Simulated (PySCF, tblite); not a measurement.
# CH4ClNSi: bond homolysis, part 2 of 4

tblite 0.8.0 and PySCF 2.14.0. Atoms count from 0.

## Step 10: Harmonic vibrations (CH3ClNSi radical, [CH]=N[SiH2]Cl): PBE0-D3(BJ)/def2-SVP

The job: settings as JSON, then the geometry in Å.

```
{"job": {"xc": "PBE0", "basis": "def2-SVP", "d3": "d3bj", "grid": 2, "kind": "hessian"}, "charge": 0, "multiplicity": 2}
C      1.515779    -0.166653     0.556983
N      0.371197     0.275440     0.630426
Si    -1.123920     0.034794    -0.239657
Cl    -1.758213     1.888851    -0.868068
H      2.370230     0.125604     1.207269
H     -0.965165    -0.834839    -1.437032
H     -2.111709    -0.510928     0.722823
```

Standard output:

```text
coarse grid: 7256 points
cycle   1  E = -843.5275009316  dE =  2.620e-01  |g| = 2.303e-01  |ddm| = 2.005e+00
cycle   2  E = -843.5073321218  dE =  2.017e-02  |g| = 3.174e-01  |ddm| = 5.287e-01
cycle   3  E = -843.5528535923  dE = -4.552e-02  |g| = 8.547e-02  |ddm| = 3.086e-01
cycle   4  E = -843.5561777951  dE = -3.324e-03  |g| = 1.745e-02  |ddm| = 8.386e-02
cycle   5  E = -843.5563944087  dE = -2.166e-04  |g| = 3.685e-03  |ddm| = 2.556e-02
cycle   6  E = -843.5564115978  dE = -1.719e-05  |g| = 1.427e-03  |ddm| = 6.814e-03
cycle   7  E = -843.5564163707  dE = -4.773e-06  |g| = 6.820e-04  |ddm| = 3.713e-03
final grid: 61992 points
cycle   8  E = -843.6470063378  dE = -6.594e-06  |g| = 2.587e-03  |ddm| = 7.290e-03
cycle   9  E = -843.6470026444  dE =  3.693e-06  |g| = 4.008e-03  |ddm| = 5.960e-03
cycle  10  E = -843.6470095549  dE = -6.910e-06  |g| = 8.805e-04  |ddm| = 3.384e-03
cycle  11  E = -843.6470099735  dE = -4.186e-07  |g| = 1.681e-04  |ddm| = 8.416e-04
cycle  12  E = -843.6470100333  dE = -5.973e-08  |g| = 9.810e-05  |ddm| = 3.549e-04
cycle  13  E = -843.6470100678  dE = -3.459e-08  |g| = 2.935e-05  |ddm| = 3.905e-04
cycle  14  E = -843.6470100708  dE = -2.942e-09  |g| = 1.101e-05  |ddm| = 1.316e-04
cycle  15  E = -843.6470100709  dE = -1.332e-10  |g| = 3.420e-06  |ddm| = 2.625e-05
cycle  16  E = -843.6470100709  dE = -8.868e-12  |g| = 1.051e-06  |ddm| = 8.004e-06
converged SCF energy = -843.6470100709

mode    cm-1
  1      79.4
  2     153.5
  3     261.9
  4     487.5
  5     569.7
  6     634.4
  7     711.8
  8     715.4
  9     890.8
 10     951.5
 11    1080.1
 12    1923.6
 13    2254.8
 14    2290.5
 15    2971.8
ZPE 95.563  H(298)-E 112.773  G(298)-E 16.799 kJ/mol  S 321.90 J/(mol K)
```

It took 84 s on 1 thread of Intel Xeon 6975P-C, shared host; peak memory 1.3 GiB.

Zero-point energy 95.56 kJ/mol (xTB gave 90.75).

## Step 11: Single point (CH3ClNSi radical, [CH]=N[SiH2]Cl): M06-2X/def2-TZVP

Geometry: PBE0-D3(BJ)/def2-SVP.

The job, as its differences from that of step 10:

```diff
@@ -1,2 +1,2 @@
-{"job": {"xc": "PBE0", "basis": "def2-SVP", "d3": "d3bj", "grid": 2, "kind": "hessian"}, "charge": 0, "multiplicity": 2}
+{"job": {"kind": "sp", "xc": "M06-2X", "basis": "def2-TZVP", "grid": 3}, "charge": 0, "multiplicity": 2}
 C      1.515779    -0.166653     0.556983
```

Standard output:

```text
coarse grid: 30448 points
cycle   1  E = -844.2886137485  dE =  3.262e-01  |g| = 2.417e-01  |ddm| = 1.563e+00
cycle   2  E = -844.2932353915  dE = -4.622e-03  |g| = 2.590e-01  |ddm| = 3.684e-01
cycle   3  E = -844.3207638763  dE = -2.753e-02  |g| = 6.130e-02  |ddm| = 1.679e-01
cycle   4  E = -844.3221866303  dE = -1.423e-03  |g| = 2.665e-02  |ddm| = 5.093e-02
cycle   5  E = -844.3225566248  dE = -3.700e-04  |g| = 4.271e-03  |ddm| = 2.264e-02
cycle   6  E = -844.3225818813  dE = -2.526e-05  |g| = 1.768e-03  |ddm| = 7.976e-03
cycle   7  E = -844.3225900043  dE = -8.123e-06  |g| = 1.034e-03  |ddm| = 3.809e-03
final grid: 95504 points
cycle   8  E = -844.3235437944  dE = -1.325e-05  |g| = 2.239e-03  |ddm| = 1.044e-02
cycle   9  E = -844.3235453876  dE = -1.593e-06  |g| = 1.631e-03  |ddm| = 2.740e-03
cycle  10  E = -844.3235465531  dE = -1.166e-06  |g| = 5.220e-04  |ddm| = 1.325e-03
cycle  11  E = -844.3235468208  dE = -2.677e-07  |g| = 3.207e-04  |ddm| = 4.758e-04
cycle  12  E = -844.3235470848  dE = -2.640e-07  |g| = 1.928e-04  |ddm| = 6.670e-04
cycle  13  E = -844.3235471636  dE = -7.883e-08  |g| = 4.644e-05  |ddm| = 4.546e-04
cycle  14  E = -844.3235471700  dE = -6.321e-09  |g| = 1.613e-05  |ddm| = 1.431e-04
converged SCF energy = -844.3235471700
```

Run time: 15 s. Hardware: 1 thread of Intel Xeon 6975P-C, shared host; peak memory 0.58 GiB.

## Step 12: Optimising the geometry with GFN2-xTB

This step treats CH₂N radical, labelled `C=[N]` (the label fixes atoms and charge, not where charge and spin sit).

The job: settings as JSON, then the geometry in Å.

```
{"job": {"kind": "relax", "xc": "GFN2-xTB", "basis": "xTB"}, "charge": 0, "multiplicity": 2}
C      1.500200    -0.168000     0.392900
N      0.347200     0.282700     0.745100
H      1.682400    -0.736000    -0.538800
H      2.379500     0.023600     1.000000
```

Standard output:

```text
step      E/eV     max force
  0    -161.90293    4.847
  1    -161.91567    6.366
  2    -162.08721    1.244
  3    -162.09751    0.323
  4    -162.09934    0.124
  5    -162.09991    0.137
  6    -162.10054    0.083
  7    -162.10077    0.056
  8    -162.10087    0.027
  9    -162.10088    0.012
 10    -162.10089    0.008
```

Step by step:

```tsv
step	energy from step 0 (eV)	largest force (eV/Å)
0	0.0000	4.8469
1	-0.0127	6.3656
2	-0.1843	1.2438
3	-0.1946	0.3228
4	-0.1964	0.1243
5	-0.1970	0.1367
6	-0.1976	0.0826
7	-0.1978	0.0556
8	-0.1979	0.0266
9	-0.1979	0.0117
10	-0.1980	0.0082
```

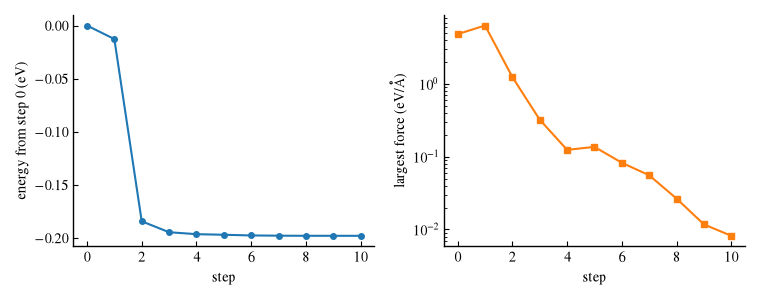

Energy and force, step by step.

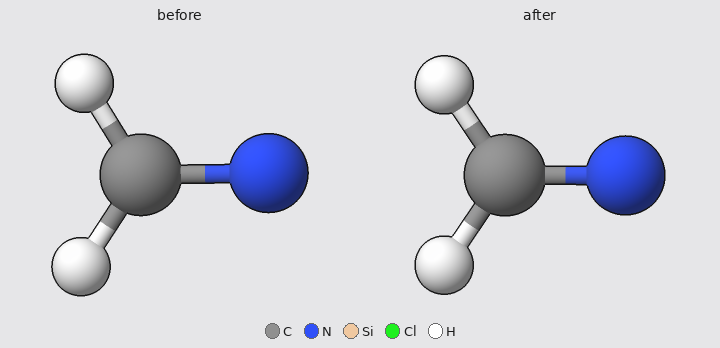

The geometry before (left) and after (right).

Distances of close pairs at the start and the end, largest changes first:

```tsv
bond	before (Å)	after (Å)	change (Å)
C0–N1	1.287	1.214	-0.073
C0–H3	1.086	1.097	+0.012
C0–H2	1.106	1.097	-0.009
```

The end geometry stands in the next job.

## Step 13: Harmonic vibrations with GFN2-xTB

The job: settings as JSON, then the geometry in Å.

```
{"job": {"kind": "ir", "xc": "GFN2-xTB", "basis": "xTB"}, "charge": 0, "multiplicity": 2}
C      1.475020    -0.148126     0.400125
N      0.377772     0.258920     0.721346
H      1.671615    -0.722686    -0.513903
H      2.384950     0.014289     0.991584
```

Standard output:

```text
mode    cm-1     km/mol
  1     851.1      1.39
  2     938.8     25.83
  3    1295.3     17.45
  4    1853.9      1.01
  5    2778.5      4.46
  6    2844.2      5.02
ZPE 63.174  H(298)-E 73.416  G(298)-E 6.645 kJ/mol  S 223.95 J/(mol K)
```

The strongest bands and the atoms that carry them (share of the mass-weighted mode):

```tsv
cm⁻¹	km/mol	atoms
851	1.4	H3 35 %, H2 35 %, C0 21 %
939	25.8	H2 35 %, H3 35 %, C0 27 %
1295	17.4	H2 47 %, H3 47 %
1854	1.0	C0 50 %, N1 48 %
2778	4.5	H2 46 %, H3 45 %
2844	5.0	H3 48 %, H2 48 %
```

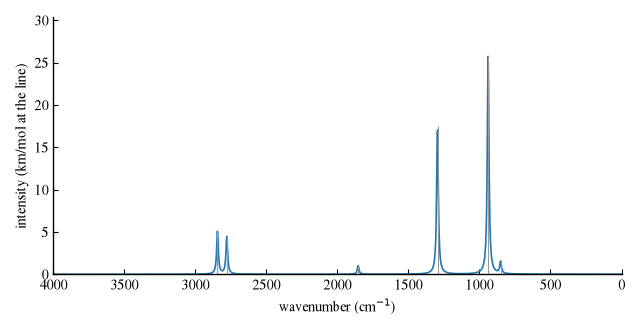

The infrared spectrum from these modes, unscaled. Lines are broadened to a width of 14 cm⁻¹ (Lorentzian).

## Step 14: Relaxing the molecule at PBE0-D3(BJ)/def2-SVP

This step treats CH₂N radical, labelled `C=[N]` (the label fixes atoms and charge, not where charge and spin sit).

The job: settings as JSON, then the geometry in Å.

```
{"job": {"xc": "PBE0", "basis": "def2-SVP", "d3": "d3bj", "grid": 1, "kind": "geom"}, "charge": 0, "multiplicity": 2}
C      1.475020    -0.148126     0.400125
N      0.377772     0.258920     0.721346
H      1.671615    -0.722686    -0.513903
H      2.384950     0.014289     0.991584
```

Standard output:

```text
step   0  E = -93.79429813  max force = 0.040576
step   1  E = -93.79605090  max force = 0.001091
step   2  E = -93.79606089  max force = 0.000169
optimisation converged
```

Run time: 1.2 s. Hardware: 1 thread of Intel Xeon 6975P-C, shared host.

The steps of the relaxation:

```tsv
step	energy from step 0 (eV)	largest force component (eV/Å)
0	0.0000	2.0865
1	-0.0477	0.0561
2	-0.0480	0.0087
```

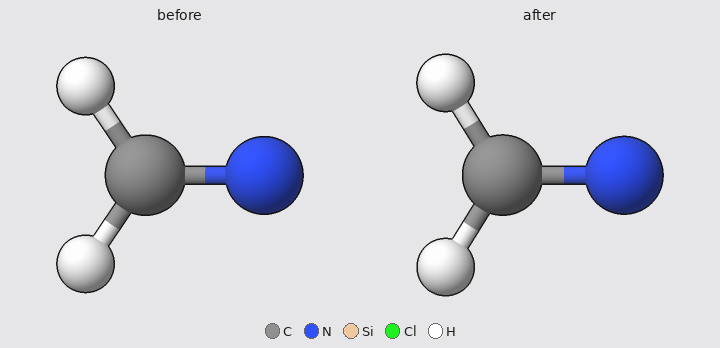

The geometry before (left) and after (right).

Close pairs (by a distance rule), those that changed most:

```tsv
bond	before (Å)	after (Å)	change (Å)
C0–N1	1.214	1.242	+0.029
C0–H3	1.097	1.109	+0.012
C0–H2	1.097	1.109	+0.012
```

The next job starts from the end point, and lists it.

```tsv
at the end point	value
point group (found at 0.08 Å tolerance)	C2v
rotational constants (GHz, main isotopes)	281.5, 39.173, 34.387
dipole moment (D)	2.36
⟨S²⟩	0.763
```

## Step 15: Harmonic vibrations (CH₂N radical): PBE0-D3(BJ)/def2-SVP

The job: settings as JSON, then the geometry in Å.

```
{"job": {"xc": "PBE0", "basis": "def2-SVP", "d3": "d3bj", "grid": 2, "kind": "hessian"}, "charge": 0, "multiplicity": 2}
C      1.495117    -0.155951     0.394203
N      0.371041     0.255899     0.725927
H      1.652118    -0.730220    -0.541394
H      2.391940     0.032655     1.018627
```

Standard output:

```text
coarse grid: 3392 points
cycle   1  E = -93.7662000322  dE =  2.829e-02  |g| = 1.516e-01  |ddm| = 1.450e+00
cycle   2  E = -93.7513721283  dE =  1.483e-02  |g| = 2.581e-01  |ddm| = 3.604e-01
cycle   3  E = -93.7849463584  dE = -3.357e-02  |g| = 2.711e-02  |ddm| = 2.306e-01
cycle   4  E = -93.7854714848  dE = -5.251e-04  |g| = 1.434e-02  |ddm| = 4.756e-02
cycle   5  E = -93.7856573418  dE = -1.859e-04  |g| = 4.918e-03  |ddm| = 1.900e-02
cycle   6  E = -93.7857087272  dE = -5.139e-05  |g| = 2.279e-03  |ddm| = 9.707e-03
cycle   7  E = -93.7857383923  dE = -2.967e-05  |g| = 6.691e-04  |ddm| = 1.200e-02
cycle   8  E = -93.7857408567  dE = -2.464e-06  |g| = 1.050e-04  |ddm| = 4.220e-03
final grid: 32944 points
cycle   9  E = -93.7960638598  dE = -5.621e-06  |g| = 1.945e-03  |ddm| = 5.914e-03
cycle  10  E = -93.7960639517  dE = -9.189e-08  |g| = 1.997e-03  |ddm| = 3.897e-03
cycle  11  E = -93.7960658990  dE = -1.947e-06  |g| = 5.994e-04  |ddm| = 2.143e-03
cycle  12  E = -93.7960660733  dE = -1.743e-07  |g| = 6.222e-05  |ddm| = 4.681e-04
cycle  13  E = -93.7960660780  dE = -4.727e-09  |g| = 2.220e-05  |ddm| = 9.788e-05
cycle  14  E = -93.7960660797  dE = -1.682e-09  |g| = 1.091e-05  |ddm| = 6.965e-05
cycle  15  E = -93.7960660803  dE = -5.837e-10  |g| = 3.253e-06  |ddm| = 5.286e-05
cycle  16  E = -93.7960660803  dE = -5.701e-11  |g| = 6.577e-07  |ddm| = 1.889e-05
converged SCF energy = -93.7960660803

mode    cm-1
  1     924.4
  2     987.8
  3    1357.0
  4    1774.1
  5    2994.5
  6    3069.4
ZPE 66.436  H(298)-E 76.610  G(298)-E 9.756 kJ/mol  S 224.23 J/(mol K)
```

Run time: 8.2 s. Hardware: 1 thread of Intel Xeon 6975P-C, shared host; peak memory 0.6 GiB.

Zero-point energy 66.44 kJ/mol (xTB gave 63.17).

## Step 16: Relaxing the molecule with GFN2-xTB

This step treats SiH2Cl radical, labelled `[SiH2]Cl` (the label fixes atoms and charge, not where charge and spin sit).

The job: settings as JSON, then the geometry in Å.

```
{"job": {"kind": "relax", "xc": "GFN2-xTB", "basis": "xTB"}, "charge": 0, "multiplicity": 2}
Si    -1.095400     0.050300    -0.156600
Cl    -1.756100     1.927900    -0.786900
H     -0.885600    -0.792300    -1.367800
H     -2.147700    -0.512000     0.719600
```

Standard output:

```text
step      E/eV     max force
  0    -198.11465    0.894
  1    -198.13921    0.689
  2    -198.16738    0.194
  3    -198.16851    0.105
  4    -198.16905    0.107
  5    -198.17087    0.119
  6    -198.17135    0.081
  7    -198.17154    0.022
  8    -198.17156    0.008
```

The steps of the relaxation:

```tsv
step	energy from step 0 (eV)	largest force (eV/Å)
0	0.0000	0.8941
1	-0.0246	0.6892
2	-0.0527	0.1937
3	-0.0539	0.1049
4	-0.0544	0.1065
5	-0.0562	0.1185
6	-0.0567	0.0812
7	-0.0569	0.0222
8	-0.0569	0.0083
```

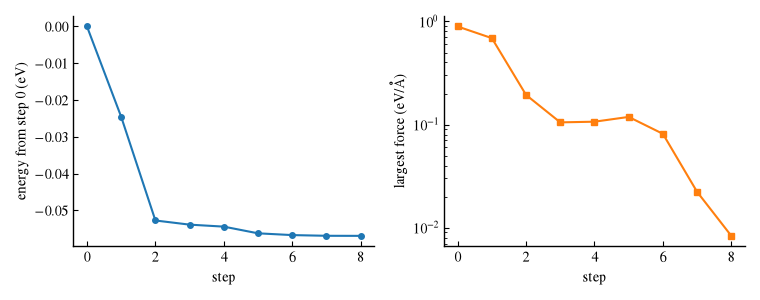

Energy and largest force along the relaxation.

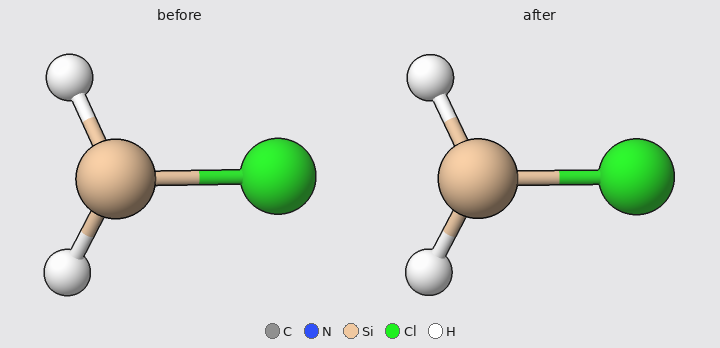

Before and after, at one scale.

Close pairs (by a distance rule), those that changed most:

```tsv
bond	before (Å)	after (Å)	change (Å)
Si0–Cl1	2.088	2.022	-0.066
Si0–H2	1.490	1.452	-0.038
Si0–H3	1.480	1.452	-0.029
```

The end geometry stands in the next job.

## Step 17: Vibrational analysis with GFN2-xTB

The job: settings as JSON, then the geometry in Å.

```
{"job": {"kind": "ir", "xc": "GFN2-xTB", "basis": "xTB"}, "charge": 0, "multiplicity": 2}
Si    -1.157652     0.053261    -0.195584
Cl    -1.733840     1.902596    -0.775340
H     -0.867791    -0.776030    -1.351432
H     -2.125500    -0.505913     0.730610
```

Standard output:

```text
mode    cm-1     km/mol
  1     504.7     59.78
  2     508.9     35.62
  3     565.8     85.72
  4     724.4    246.66
  5    2335.6    399.06
  6    2339.5    102.65
ZPE 41.743  H(298)-E 53.553  G(298)-E -25.358 kJ/mol  S 264.67 J/(mol K)
```

Which atoms move in the most intense modes:

```tsv
cm⁻¹	km/mol	atoms
505	59.8	Si0 52 %, Cl1 45 %
509	35.6	H3 46 %, H2 45 %
566	85.7	H3 45 %, H2 44 %
724	246.7	H3 48 %, H2 48 %
2336	399.1	H2 69 %, H3 26 %
2340	102.7	H3 70 %, H2 28 %
```

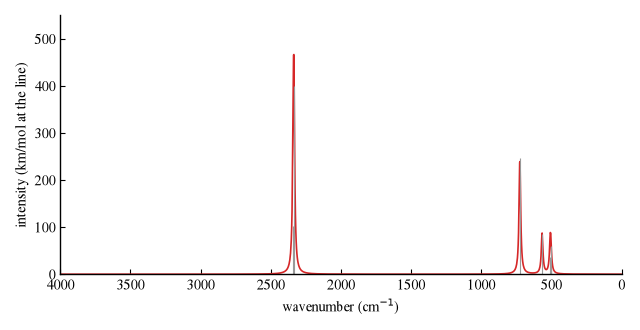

The infrared spectrum from these modes, unscaled. Lines are broadened to a width of 14 cm⁻¹ (Lorentzian).

## Step 18: Optimising the geometry at PBE0-D3(BJ)/def2-SVP

This step treats SiH2Cl radical, labelled `[SiH2]Cl` (the label fixes atoms and charge, not where charge and spin sit).

The job: settings as JSON, then the geometry in Å.

```
{"job": {"xc": "PBE0", "basis": "def2-SVP", "d3": "d3bj", "grid": 1, "kind": "geom"}, "charge": 0, "multiplicity": 2}
Si    -1.157652     0.053261    -0.195584
Cl    -1.733840     1.902596    -0.775340
H     -0.867791    -0.776030    -1.351432
H     -2.125500    -0.505913     0.730610
```

Standard output:

```text
step   0  E = -750.36832171  max force = 0.017873
step   1  E = -750.37077660  max force = 0.004684
step   2  E = -750.37085449  max force = 0.000343
step   3  E = -750.37085462  max force = 0.000184
optimisation converged
```

Run time: 2.4 s. Hardware: 1 thread of Intel Xeon 6975P-C, shared host.

Relaxation path:

```tsv
step	energy from step 0 (eV)	largest force component (eV/Å)
0	0.0000	0.9191
1	-0.0668	0.2409
2	-0.0689	0.0176
3	-0.0689	0.0095
```

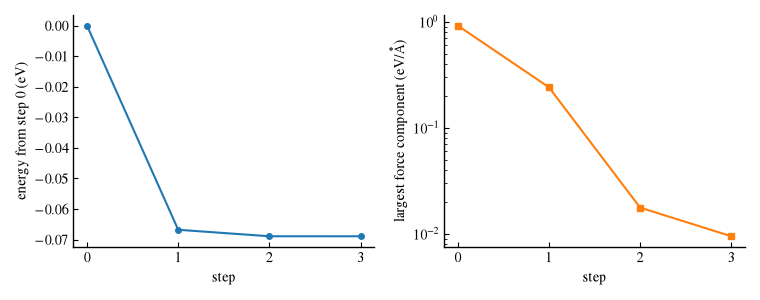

Energy and force, step by step.

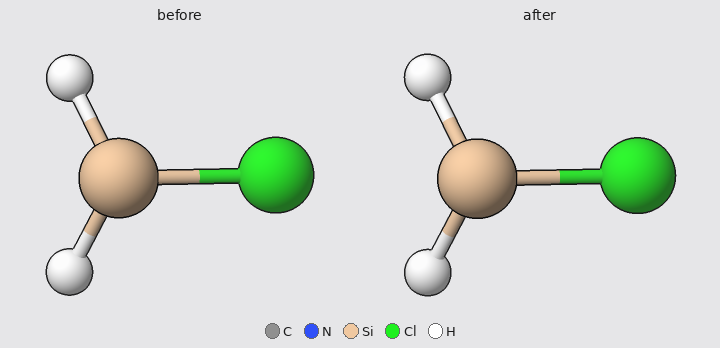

The geometry before (left) and after (right).

Close pairs (by a distance rule), those that changed most:

```tsv
bond	before (Å)	after (Å)	change (Å)
Si0–Cl1	2.022	2.068	+0.046
Si0–H3	1.452	1.495	+0.044
Si0–H2	1.452	1.495	+0.044
```

The next job starts from the end point, and lists it.

```tsv
at the end point	value
point group (found at 0.08 Å tolerance)	Cs
rotational constants (GHz, main isotopes)	128.5, 6.962, 6.758
dipole moment (D)	1.27
⟨S²⟩	0.752
```

## Step 19: Harmonic vibrations (SiH₂Cl radical): PBE0-D3(BJ)/def2-SVP

The job: settings as JSON, then the geometry in Å.

```
{"job": {"xc": "PBE0", "basis": "def2-SVP", "d3": "d3bj", "grid": 2, "kind": "hessian"}, "charge": 0, "multiplicity": 2}
Si    -1.112201     0.061022    -0.167048
Cl    -1.717274     1.943596    -0.770752
H     -0.899362    -0.791133    -1.377211
H     -2.162059    -0.523896     0.722737
```

Standard output:

```text
coarse grid: 4488 points
cycle   1  E = -750.2725773085  dE = -4.119e-02  |g| = 1.607e-01  |ddm| = 1.340e+00
cycle   2  E = -750.2695890868  dE =  2.988e-03  |g| = 1.800e-01  |ddm| = 4.601e-01
cycle   3  E = -750.2903738114  dE = -2.078e-02  |g| = 1.172e-02  |ddm| = 2.569e-01
cycle   4  E = -750.2905063291  dE = -1.325e-04  |g| = 3.029e-03  |ddm| = 2.335e-02
cycle   5  E = -750.2905162490  dE = -9.920e-06  |g| = 6.233e-04  |ddm| = 6.431e-03
final grid: 34416 points
cycle   6  E = -750.3708300933  dE = -3.810e-06  |g| = 9.955e-04  |ddm| = 5.299e-03
cycle   7  E = -750.3708301271  dE = -3.380e-08  |g| = 1.021e-03  |ddm| = 2.762e-03
cycle   8  E = -750.3708307314  dE = -6.043e-07  |g| = 7.207e-05  |ddm| = 1.432e-03
cycle   9  E = -750.3708307370  dE = -5.640e-09  |g| = 3.452e-05  |ddm| = 1.661e-04
cycle  10  E = -750.3708307384  dE = -1.376e-09  |g| = 6.945e-06  |ddm| = 8.625e-05
cycle  11  E = -750.3708307385  dE = -5.389e-11  |g| = 1.640e-06  |ddm| = 1.488e-05
converged SCF energy = -750.3708307385

mode    cm-1
  1     559.2
  2     649.3
  3     725.9
  4     911.7
  5    2195.3
  6    2232.3
ZPE 43.506  H(298)-E 54.665  G(298)-E -23.486 kJ/mol  S 262.12 J/(mol K)
```

Run time: 12 s. Hardware: 1 thread of Intel Xeon 6975P-C, shared host; peak memory 0.66 GiB.

Zero-point energy 43.51 kJ/mol (xTB gave 41.74).

## Step 20: Single point (CH2N radical): M06-2X/def2-TZVP

Geometry: PBE0-D3(BJ)/def2-SVP.

The job: settings as JSON, then the geometry in Å.

```
{"job": {"kind": "sp", "xc": "M06-2X", "basis": "def2-TZVP", "grid": 3}, "charge": 0, "multiplicity": 2}
C      1.495117    -0.155951     0.394203
N      0.371041     0.255899     0.725927
H      1.652118    -0.730220    -0.541394
H      2.391940     0.032655     1.018627
```

Standard output:

```text
coarse grid: 15248 points
cycle   1  E = -93.9443853766  dE =  5.165e-02  |g| = 1.723e-01  |ddm| = 1.022e+00
cycle   2  E = -93.9438257735  dE =  5.596e-04  |g| = 2.347e-01  |ddm| = 2.593e-01
cycle   3  E = -93.9688075939  dE = -2.498e-02  |g| = 2.550e-02  |ddm| = 1.426e-01
cycle   4  E = -93.9697085338  dE = -9.009e-04  |g| = 9.914e-03  |ddm| = 3.846e-02
cycle   5  E = -93.9699687141  dE = -2.602e-04  |g| = 3.683e-03  |ddm| = 2.147e-02
cycle   6  E = -93.9700166087  dE = -4.789e-05  |g| = 1.686e-03  |ddm| = 9.230e-03
cycle   7  E = -93.9700245909  dE = -7.982e-06  |g| = 8.971e-04  |ddm| = 3.058e-03
final grid: 47640 points
cycle   8  E = -93.9703759178  dE = -3.918e-06  |g| = 7.576e-04  |ddm| = 4.114e-03
cycle   9  E = -93.9703766023  dE = -6.845e-07  |g| = 7.199e-04  |ddm| = 9.882e-04
cycle  10  E = -93.9703769407  dE = -3.384e-07  |g| = 3.230e-04  |ddm| = 4.832e-04
cycle  11  E = -93.9703772370  dE = -2.964e-07  |g| = 1.650e-04  |ddm| = 6.539e-04
cycle  12  E = -93.9703773103  dE = -7.330e-08  |g| = 5.307e-05  |ddm| = 3.701e-04
cycle  13  E = -93.9703773206  dE = -1.027e-08  |g| = 1.019e-05  |ddm| = 1.745e-04
cycle  14  E = -93.9703773209  dE = -2.579e-10  |g| = 2.585e-06  |ddm| = 2.842e-05
converged SCF energy = -93.9703773209
```

Wall time 3 s (1 thread of Intel Xeon 6975P-C, shared host).

(Continued in part 3 of 4.)
